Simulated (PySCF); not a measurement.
# Geometry relaxation of C$_{9}$H$_{5}$FMoO$_{3}$ (part 1 of 2)

The run: geometry relaxation of C$_{9}$H$_{5}$FMoO$_{3}$ (Mo(C6H5F)(CO)3). Method and program: PBE0-D3(BJ)/def2-SVP geometry optimisation, gas phase (PySCF 2.14.0).

It belongs to a series of runs on one base structure; here: arene: C6H6 to C6H5F.

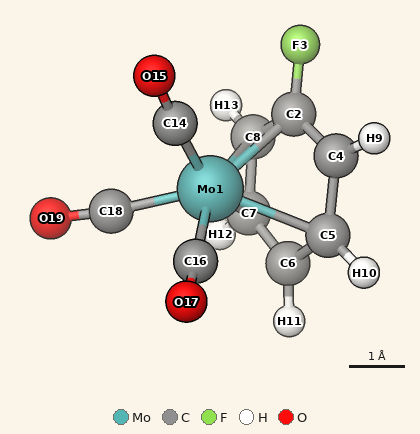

Figure 1. The starting structure (ball-and-stick view, seen at a tilt; atoms are numbered from 1 in the order of the input). Sticks mark near contacts.

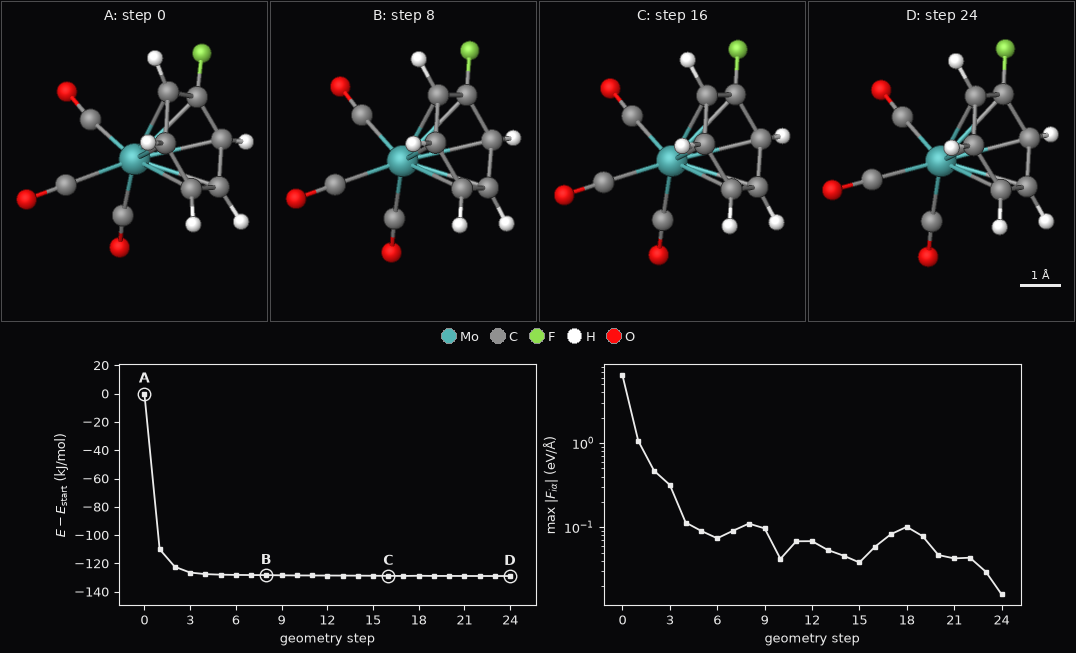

Figure 2. Frames of the relaxation (ball-and-stick view, seen at a tilt) above the curves, on which the letters mark them (steps are counted from 0).

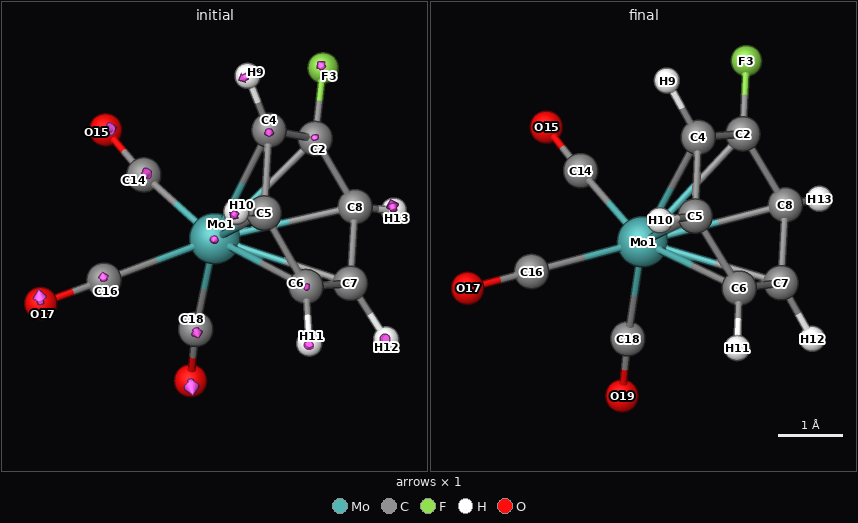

Figure 3. Before (left) and after (right) the relaxation, at one scale (ball-and-stick view, seen at a tilt). The pink arrows give the displacements, at true length. The largest move after the best rigid fit is that of O19, 0.33 Å. Largest moves by element: O 0.33 Å, H 0.22 Å, C 0.20 Å, F 0.16 Å, Mo 0.11 Å. Distances before and after: Mo1–C14 1.839 → 1.976 Å, Mo1–C2 2.248 → 2.330 Å, C2–C8 1.331 → 1.410 Å, C4–C5 1.497 → 1.419 Å. Among the angles that change: Mo1–C4–H9 137.9° → 128.0°, Mo1–C5–H10 136.1° → 126.2°, C2–C4–H9 128.3° → 119.7°. The energy falls by 128.9 kJ/mol in 24 geometry steps. The largest force component goes from 6.4 to 0.016 eV/Å. (Atoms are counted from 1 in the order of the input.)

The input that produced these results follows, with the program's output.

Input
```
{"job": {"xc": "PBE0", "basis": "def2-SVP", "d3": "d3bj", "grid": 1, "maxiter": 30, "shake": 0.03, "kind": "geom"}, "charge": 0, "multiplicity": 1}
Mo     0.038890    -0.069820    -0.707100
C      1.291450    -0.399440     1.130140
F      2.536350    -0.760560     1.190460
C      1.103800     0.998940     1.150490
C     -0.351120     1.349850     1.118610
C     -1.377560     0.408050     1.167800
C     -1.002440    -0.971030     1.148730
C      0.368380    -1.358640     1.145210
H      1.802020     1.731170     1.308180
H     -0.611590     2.413850     1.257640
H     -2.428930     0.691500     1.292080
H     -1.793160    -1.714520     1.244000
H      0.517610    -2.387610     1.223400
C      1.433170    -0.103970    -1.905590
O      2.394710    -0.216070    -2.588470
C     -0.665430     1.396280    -1.923970
O     -1.053780     2.217550    -2.628870
C     -0.887260    -1.212940    -1.926420
O     -1.377880    -2.019130    -2.611720
```

The first line tells a small driver script what to run in PySCF; the rest is the geometry in Å.

Command:
```bash
OMP_NUM_THREADS=1 python <driver script> task.json out
```

The program's output
```
step   0  E = -738.50842931  max force = 0.124117
step   1  E = -738.55031160  max force = 0.020628
step   2  E = -738.55503892  max force = 0.009128
step   3  E = -738.55658777  max force = 0.006196
step   4  E = -738.55700374  max force = 0.002215
step   5  E = -738.55715674  max force = 0.001756
step   6  E = -738.55722622  max force = 0.001439
step   7  E = -738.55725817  max force = 0.001769
step   8  E = -738.55727839  max force = 0.002151
step   9  E = -738.55732761  max force = 0.001889
step  10  E = -738.55736409  max force = 0.000819
step  11  E = -738.55737383  max force = 0.001327
step  12  E = -738.55738746  max force = 0.001331
step  13  E = -738.55740104  max force = 0.001045
step  14  E = -738.55742122  max force = 0.000894
step  15  E = -738.55744561  max force = 0.000744
step  16  E = -738.55747886  max force = 0.001148
step  17  E = -738.55750203  max force = 0.001612
step  18  E = -738.55744839  max force = 0.001969
step  19  E = -738.55749590  max force = 0.001526
step  20  E = -738.55749669  max force = 0.000910
step  21  E = -738.55750961  max force = 0.000830
step  22  E = -738.55751399  max force = 0.000845
step  23  E = -738.55752004  max force = 0.000578
step  24  E = -738.55752240  max force = 0.000311
optimisation converged
```

Trajectory as extended XYZ (Å, eV, eV/Å), 25 frames, from step=0 to step=24
```
19
Properties=species:S:1:pos:R:3:forces:R:3 step=0 energy=-20095.83795
Mo    0.0389   -0.0698   -0.7071   -4.0536   4.3809   0.6033
C     1.2914   -0.3994    1.1301    3.4108   2.6410   0.5281
F     2.5364   -0.7606    1.1905    2.0724  -0.8703   0.0904
C     1.1038    0.9989    1.1505   -6.3824  -1.8648  -0.4522
C    -0.3511    1.3498    1.1186    2.7072   1.1406   0.6380
C    -1.3776    0.4081    1.1678    0.1949  -1.6717   0.3206
C    -1.0024   -0.9710    1.1487   -0.6048   0.7947   0.2573
C     0.3684   -1.3586    1.1452   -4.1347  -1.0696   0.3652
H     1.8020    1.7312    1.3082    2.2121   1.7306   0.1235
H    -0.6116    2.4139    1.2576    0.1358  -0.2924  -0.4848
H    -2.4289    0.6915    1.2921    0.2186   0.0270  -0.3143
H    -1.7932   -1.7145    1.2440    0.0764  -0.1829  -0.1998
H     0.5176   -2.3876    1.2234    1.0365  -1.7748   0.0937
C     1.4332   -0.1040   -1.9056    5.3187  -1.4952  -2.8329
O     2.3947   -0.2161   -2.5885   -2.2409   0.6395   1.1527
C    -0.6654    1.3963   -1.9240    0.3228  -0.3392   0.3919
O    -1.0538    2.2176   -2.6289    0.0733  -0.2459   0.2579
C    -0.8873   -1.2129   -1.9264   -0.6380  -2.8266  -1.0920
O    -1.3779   -2.0191   -2.6117    0.2749   1.2792   0.5534
19
Properties=species:S:1:pos:R:3:forces:R:3 step=1 energy=-20096.97762
Mo    0.0112   -0.0387   -0.7014   -0.7051   0.7921  -0.5529
C     1.3377   -0.3878    1.1763    0.3789  -0.2085  -0.0567
F     2.6029   -0.7998    1.2255   -0.1839   0.4598   0.0504
C     1.0169    0.9976    1.1515   -0.1911   0.2275   0.2852
C    -0.3522    1.3957    1.1201    0.6420  -0.6018   0.2941
C    -1.3681    0.4143    1.1836   -0.1538  -0.4535   0.0330
C    -1.0263   -0.9592    1.1714    0.3239   0.3617   0.0843
C     0.3439   -1.3733    1.1862   -0.9818  -0.4194   0.1928
H     1.7671    1.7748    1.2844    0.3156  -0.1623  -0.2855
H    -0.5970    2.4579    1.1943    0.0031  -0.0508  -0.2807
H    -2.4157    0.6968    1.2744   -0.0577   0.0893  -0.2297
H    -1.8174   -1.7077    1.2381    0.0327  -0.0239  -0.1398
H     0.5357   -2.4443    1.2610    0.4503   0.1232  -0.0568
C     1.5405   -0.1303   -1.9724    0.9534  -0.3341  -0.1616
O     2.4546   -0.1899   -2.6865   -1.0607   0.1529   0.6617
C    -0.6626    1.3845   -1.8713    0.2460  -0.3516   0.0440
O    -1.0555    2.2106   -2.5635   -0.2347   0.4503  -0.2245
C    -0.9270   -1.2783   -1.9415    0.0763  -0.5293   0.0486
O    -1.4514   -2.0294   -2.6454    0.1465   0.4787   0.2942
19
Properties=species:S:1:pos:R:3:forces:R:3 step=2 energy=-20097.10626
Mo   -0.0031   -0.0329   -0.6919   -0.3042   0.4694  -0.2669
C     1.3366   -0.3895    1.1872    0.2027  -0.3731  -0.0788
F     2.6115   -0.7627    1.2409   -0.2299   0.0984   0.0239
C     1.0283    0.9924    1.1468    0.0739   0.1729   0.2649
C    -0.3328    1.3736    1.1125   -0.0303  -0.0264   0.2185
C    -1.3742    0.4081    1.1693    0.1106  -0.1343   0.0901
C    -1.0310   -0.9585    1.1686    0.1230  -0.0370   0.0664
C     0.3332   -1.3817    1.1986   -0.1798  -0.0722   0.1089
H     1.8096    1.7553    1.2325   -0.0116  -0.2611  -0.2073
H    -0.5705    2.4363    1.1420   -0.0706   0.0653  -0.1819
H    -2.4228    0.7020    1.2174    0.0342   0.0882  -0.1387
H    -1.8204   -1.7102    1.2091    0.0048  -0.0300  -0.0979
H     0.5586   -2.4496    1.2661    0.2405   0.2045  -0.0468
C     1.5428   -0.1413   -1.9335   -0.2359  -0.0904   0.3663
O     2.4385   -0.1846   -2.6500    0.1811   0.0000  -0.1600
C    -0.6733    1.3962   -1.8688    0.0869  -0.1121  -0.0656
O    -1.0747    2.2378   -2.5437   -0.0437   0.0848   0.0078
C    -0.9364   -1.2849   -1.9081    0.1494   0.0153   0.1541
O    -1.4829   -2.0125   -2.6105   -0.1009  -0.0621  -0.0569
19
Properties=species:S:1:pos:R:3:forces:R:3 step=3 energy=-20097.14841
Mo   -0.0171   -0.0220   -0.6833   -0.0065   0.0936  -0.1082
C     1.3386   -0.3978    1.1901   -0.0573  -0.1670  -0.0481
F     2.6109   -0.7645    1.2407   -0.0986  -0.0203   0.0037
C     1.0352    0.9849    1.1456    0.0418   0.1310   0.1619
C    -0.3244    1.3756    1.1116   -0.0541   0.0232   0.1362
C    -1.3688    0.4090    1.1681    0.0812   0.0189   0.1280
C    -1.0300   -0.9594    1.1700    0.0213  -0.0793   0.0218
C     0.3314   -1.3852    1.2041    0.0809   0.0654   0.0433
H     1.8399    1.7228    1.1825   -0.0356  -0.0954  -0.1049
H    -0.5640    2.4403    1.0951   -0.0321  -0.0157  -0.0655
H    -2.4142    0.7156    1.1806    0.0070   0.0365  -0.0547
H    -1.8178   -1.7144    1.1839   -0.0054   0.0136  -0.0431
H     0.5892   -2.4433    1.2577    0.0812   0.0541  -0.0260
C     1.5364   -0.1488   -1.9032   -0.3076   0.0212   0.1871
O     2.4318   -0.1914   -2.6187    0.3186  -0.0530  -0.1817
C    -0.6811    1.4059   -1.8644   -0.0236   0.0442  -0.0833
O    -1.0871    2.2593   -2.5244    0.0364  -0.0589   0.0537
C    -0.9527   -1.2855   -1.8797    0.0308   0.1355   0.0391
O    -1.5191   -2.0076   -2.5717   -0.0783  -0.1476  -0.0593
19
Properties=species:S:1:pos:R:3:forces:R:3 step=4 energy=-20097.15973
Mo   -0.0256   -0.0146   -0.6820    0.0405  -0.0239  -0.1139
C     1.3379   -0.4023    1.1853   -0.0745   0.0184  -0.0121
F     2.6063   -0.7733    1.2302    0.0284  -0.0513  -0.0109
C     1.0418    0.9834    1.1458   -0.0150   0.0161   0.0745
C    -0.3166    1.3790    1.1205   -0.0207   0.0105   0.0564
C    -1.3618    0.4134    1.1791    0.0401   0.0277   0.0937
C    -1.0283   -0.9576    1.1735   -0.0131  -0.0471  -0.0133
C     0.3318   -1.3852    1.2029    0.0554   0.0495   0.0110
H     1.8572    1.7063    1.1509   -0.0055   0.0110  -0.0418
H    -0.5584    2.4424    1.0835   -0.0162  -0.0014  -0.0069
H    -2.4048    0.7288    1.1777    0.0035   0.0006  -0.0122
H    -1.8177   -1.7110    1.1734   -0.0137   0.0178  -0.0093
H     0.6058   -2.4384    1.2454    0.0059  -0.0181  -0.0130
C     1.5297   -0.1563   -1.8962   -0.0674   0.0157  -0.0168
O     2.4353   -0.2126   -2.6026    0.0740  -0.0410   0.0098
C    -0.6856    1.4138   -1.8665   -0.0222   0.0441  -0.0170
O    -1.0899    2.2713   -2.5218    0.0329  -0.0558   0.0197
C    -0.9719   -1.2817   -1.8686   -0.0297   0.0835  -0.0078
O    -1.5480   -2.0118   -2.5458   -0.0029  -0.0562   0.0100
19
Properties=species:S:1:pos:R:3:forces:R:3 step=5 energy=-20097.16389
Mo   -0.0314   -0.0094   -0.6839    0.0071  -0.0105  -0.0646
C     1.3382   -0.4055    1.1768   -0.0362   0.0903   0.0045
F     2.6038   -0.7859    1.2127    0.0537  -0.0246  -0.0164
C     1.0486    0.9829    1.1444   -0.0069  -0.0470   0.0211
C    -0.3083    1.3835    1.1303    0.0032  -0.0130  -0.0021
C    -1.3542    0.4200    1.1924    0.0039   0.0187   0.0392
C    -1.0283   -0.9533    1.1763    0.0033  -0.0153  -0.0259
C     0.3309   -1.3842    1.1983    0.0053  -0.0036  -0.0011
H     1.8692    1.6983    1.1289    0.0077   0.0445  -0.0048
H    -0.5506    2.4466    1.0869   -0.0011  -0.0027   0.0182
H    -2.3955    0.7414    1.1885   -0.0038  -0.0108   0.0066
H    -1.8217   -1.7023    1.1701   -0.0097   0.0131   0.0089
H     0.6094   -2.4365    1.2317   -0.0261  -0.0284  -0.0055
C     1.5225   -0.1677   -1.8965    0.0379  -0.0183  -0.0406
O     2.4383   -0.2439   -2.5893   -0.0267  -0.0197   0.0549
C    -0.6858    1.4196   -1.8699    0.0009   0.0200   0.0134
O    -1.0850    2.2771   -2.5275    0.0073  -0.0109  -0.0184
C    -0.9907   -1.2737   -1.8614   -0.0316   0.0245  -0.0036
O    -1.5724   -2.0135   -2.5242    0.0121  -0.0064   0.0161
19
Properties=species:S:1:pos:R:3:forces:R:3 step=6 energy=-20097.16578
Mo   -0.0366   -0.0051   -0.6867   -0.0483   0.0507  -0.0108
C     1.3383   -0.4092    1.1670    0.0192   0.0734   0.0041
F     2.6017   -0.8000    1.1915    0.0314   0.0038  -0.0128
C     1.0577    0.9814    1.1416    0.0027  -0.0582  -0.0172
C    -0.2971    1.3886    1.1385    0.0080  -0.0160  -0.0396
C    -1.3467    0.4306    1.2047   -0.0110   0.0040  -0.0098
C    -1.0301   -0.9450    1.1791    0.0159  -0.0024  -0.0251
C     0.3268   -1.3829    1.1929   -0.0139  -0.0284  -0.0089
H     1.8821    1.6924    1.1117    0.0031   0.0356   0.0189
H    -0.5365    2.4523    1.0953    0.0083   0.0019   0.0252
H    -2.3862    0.7579    1.2035   -0.0033  -0.0101   0.0150
H    -1.8296   -1.6873    1.1718   -0.0037   0.0027   0.0163
H     0.6019   -2.4368    1.2191   -0.0344  -0.0143   0.0000
C     1.5162   -0.1877   -1.8961    0.0740  -0.0517  -0.0112
O     2.4416   -0.2890   -2.5732   -0.0616   0.0003   0.0476
C    -0.6813    1.4264   -1.8764    0.0253  -0.0037   0.0150
O    -1.0723    2.2817   -2.5412   -0.0046   0.0073  -0.0228
C    -1.0123   -1.2640   -1.8545   -0.0196  -0.0212   0.0055
O    -1.6004   -2.0108   -2.5041    0.0125   0.0263   0.0107
19
Properties=species:S:1:pos:R:3:forces:R:3 step=7 energy=-20097.16665
Mo   -0.0427   -0.0005   -0.6895   -0.0868   0.0910   0.0644
C     1.3374   -0.4148    1.1556    0.0607   0.0099  -0.0045
F     2.5978   -0.8196    1.1660   -0.0105   0.0306  -0.0016
C     1.0703    0.9780    1.1364    0.0143  -0.0343  -0.0478
C    -0.2807    1.3970    1.1436   -0.0001  -0.0133  -0.0574
C    -1.3380    0.4491    1.2158   -0.0174  -0.0113  -0.0482
C    -1.0353   -0.9298    1.1822    0.0179   0.0043  -0.0151
C     0.3171   -1.3805    1.1875   -0.0057  -0.0281  -0.0134
H     1.8994    1.6838    1.0947   -0.0039   0.0097   0.0357
H    -0.5120    2.4625    1.1038    0.0143   0.0047   0.0223
H    -2.3748    0.7848    1.2200   -0.0015  -0.0031   0.0185
H    -1.8435   -1.6626    1.1777    0.0036  -0.0070   0.0171
H     0.5815   -2.4377    1.2070   -0.0279   0.0039   0.0050
C     1.5099   -0.2235   -1.8904    0.0638  -0.0717   0.0328
O     2.4447   -0.3594   -2.5477   -0.0504   0.0164   0.0094
C    -0.6677    1.4332   -1.8877    0.0423  -0.0153  -0.0080
O    -1.0453    2.2848   -2.5646   -0.0119   0.0200  -0.0172
C    -1.0412   -1.2507   -1.8446   -0.0053  -0.0461   0.0105
O    -1.6395   -2.0008   -2.4812    0.0043   0.0397  -0.0027
19
Properties=species:S:1:pos:R:3:forces:R:3 step=8 energy=-20097.16720
Mo   -0.0484    0.0034   -0.6912   -0.0963   0.0966   0.1106
C     1.3347   -0.4222    1.1459    0.0694  -0.0592  -0.0144
F     2.5908   -0.8425    1.1441   -0.0446   0.0422   0.0126
C     1.0843    0.9728    1.1298    0.0127   0.0110  -0.0621
C    -0.2617    1.4079    1.1433   -0.0093  -0.0087  -0.0486
C    -1.3299    0.4738    1.2222   -0.0149  -0.0222  -0.0620
C    -1.0439   -0.9089    1.1857    0.0088   0.0075  -0.0001
C     0.3021   -1.3769    1.1843    0.0157  -0.0099  -0.0154
H     1.9194    1.6720    1.0824   -0.0073  -0.0201   0.0394
H    -0.4796    2.4764    1.1086    0.0131   0.0050   0.0102
H    -2.3630    0.8203    1.2335    0.0013   0.0061   0.0156
H    -1.8620   -1.6307    1.1879    0.0086  -0.0131   0.0106
H     0.5495   -2.4384    1.2003   -0.0079   0.0176   0.0082
C     1.5048   -0.2726   -1.8782    0.0233  -0.0641   0.0594
O     2.4460   -0.4469   -2.5162   -0.0141   0.0236  -0.0334
C    -0.6439    1.4384   -1.9050    0.0502  -0.0194  -0.0282
O    -1.0034    2.2852   -2.5978   -0.0090   0.0132   0.0017
C    -1.0733   -1.2353   -1.8338    0.0048  -0.0409   0.0093
O    -1.6850   -1.9822   -2.4612   -0.0045   0.0347  -0.0135
19
Properties=species:S:1:pos:R:3:forces:R:3 step=9 energy=-20097.16854
Mo   -0.0503    0.0043   -0.6903   -0.0570   0.0382   0.0971
C     1.3314   -0.4276    1.1444    0.0379  -0.0786  -0.0140
F     2.5847   -0.8558    1.1407   -0.0473   0.0278   0.0166
C     1.0913    0.9685    1.1259    0.0023   0.0427  -0.0454
C    -0.2515    1.4149    1.1375   -0.0135  -0.0015  -0.0161
C    -1.3277    0.4904    1.2199   -0.0051  -0.0203  -0.0394
C    -1.0515   -0.8947    1.1874   -0.0043   0.0052   0.0111
C     0.2900   -1.3743    1.1855    0.0302   0.0108  -0.0105
H     1.9305    1.6632    1.0841   -0.0048  -0.0325   0.0243
H    -0.4581    2.4857    1.1068    0.0039   0.0030  -0.0049
H    -2.3583    0.8439    1.2361    0.0034   0.0108   0.0063
H    -1.8748   -1.6106    1.1964    0.0080  -0.0108  -0.0001
H     0.5240   -2.4387    1.2037    0.0136   0.0180   0.0065
C     1.5038   -0.3073   -1.8669   -0.0154  -0.0288   0.0432
O     2.4442   -0.4999   -2.5003    0.0180   0.0108  -0.0413
C    -0.6211    1.4380   -1.9180    0.0398  -0.0069  -0.0307
O    -0.9674    2.2816   -2.6212   -0.0036   0.0063   0.0086
C    -1.0905   -1.2253   -1.8290    0.0025  -0.0083   0.0033
O    -1.7115   -1.9628   -2.4580   -0.0085   0.0140  -0.0146
19
Properties=species:S:1:pos:R:3:forces:R:3 step=10 energy=-20097.16953
Mo   -0.0498    0.0034   -0.6876    0.0000  -0.0393   0.0291
C     1.3271   -0.4324    1.1488   -0.0120  -0.0379  -0.0030
F     2.5779   -0.8646    1.1510   -0.0181   0.0018   0.0095
C     1.0935    0.9647    1.1248   -0.0079   0.0421  -0.0147
C    -0.2472    1.4193    1.1296   -0.0082   0.0046   0.0159
C    -1.3290    0.5013    1.2131    0.0019  -0.0096  -0.0020
C    -1.0589   -0.8853    1.1882   -0.0112   0.0023   0.0136
C     0.2799   -1.3728    1.1899    0.0233   0.0196  -0.0036
H     1.9369    1.6543    1.0929    0.0027  -0.0213   0.0031
H    -0.4451    2.4918    1.0994   -0.0060  -0.0007  -0.0140
H    -2.3576    0.8606    1.2307    0.0024   0.0082  -0.0032
H    -1.8847   -1.5985    1.2013    0.0032  -0.0036  -0.0085
H     0.5054   -2.4385    1.2131    0.0232   0.0073   0.0029
C     1.5054   -0.3323   -1.8571   -0.0281   0.0081   0.0017
O     2.4418   -0.5323   -2.4939    0.0226  -0.0056  -0.0169
C    -0.5981    1.4355   -1.9283    0.0209   0.0123  -0.0078
O    -0.9336    2.2780   -2.6381    0.0059  -0.0075   0.0090
C    -1.0993   -1.2170   -1.8285   -0.0084   0.0267  -0.0028
O    -1.7275   -1.9418   -2.4647   -0.0061  -0.0075  -0.0084
```

Time and hardware: the PBE0-D3(BJ)/def2-SVP geometry optimisation behind this (19 atoms in its input) needed 9.7 min on one thread of AMD EPYC 9R45, with a peak memory of 1.6 GiB. The host was shared, so the time is rough.
